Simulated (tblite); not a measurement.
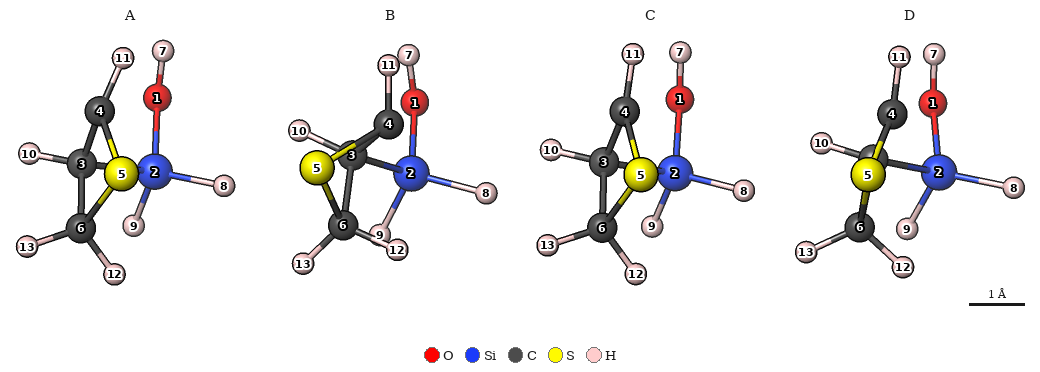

4 geometries from one relaxation of C3H7OSSi (multiplicity 2), in shuffled order. The picture is a ball-and-stick view, seen from a free direction.

Level of theory: GFN2-xTB geometry optimisation, gas phase in tblite 0.8.0. 

### Order the frames from highest to lowest energy.

B, D, C, A. They are steps 0, 19, 66, 101, at +1.353 eV, +0.123 eV, +0.031 eV relative to the last. The atom that moves furthest after the best rigid fit is S5 (1.19 Å). Largest moves by element: S 1.19 Å, H 0.86 Å, C 0.63 Å, O 0.27 Å, Si 0.07 Å. Some distances before and after: O1–Si2 1.730 → 1.622 Å, Si2–C3 1.835 → 1.926 Å, C4–S5 1.816 → 1.734 Å, C3–C4 1.526 → 1.483 Å. Among the angles between lasting bonds that change: C3–C4–H11 115.2° → 130.0°, C3–C4–S5 86.7° → 97.4°, Si2–O1–H7 112.3° → 122.8°. Groups turn about O1–Si2 by about 25°. The energy falls by 1.353 eV in 101 geometry steps.

Cost: the GFN2-xTB geometry optimisation behind this (13 atoms in its input) needed 0.47 s of wall time on one thread of Arm Neoverse V2, with a peak memory of 0.18 GiB. The host was shared, so the time is rough.
